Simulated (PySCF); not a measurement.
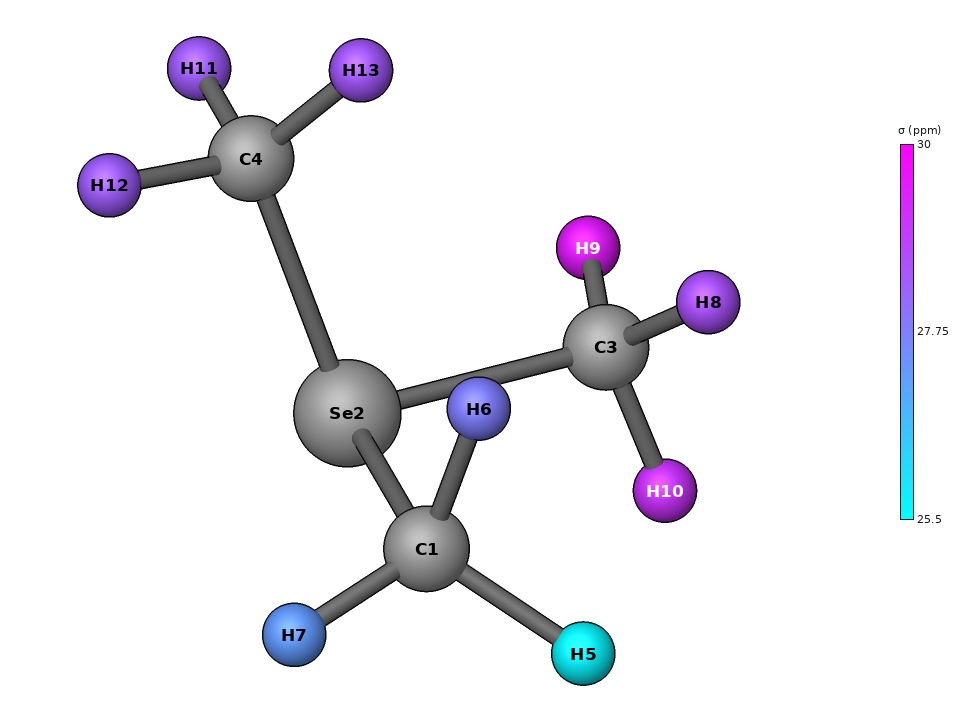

Atoms are coloured by their isotropic NMR shieldings (H only, the others grey). State: charge +1, singlet. Geometry: a distorted geometry made from a computed GFN2-xTB structure, not a minimum. Method: GIAO PBE0/pcSseg-1 NMR shielding, non-relativistic, gas phase (PySCF 2.14.0).

Give the isotropic NMR shieldings of the H atoms atom by atom.

```
atom  σ (ppm)
  H5    25.66
  H6    27.76
  H7    27.25
  H8    28.55
  H9    29.51
 H10    29.09
 H11    28.36
 H12    28.34
 H13    28.42
```

Cost: the PBE0/pcSseg-1 NMR shielding run behind this (13 atoms in its input) took 13 s on one thread (processor not recorded).
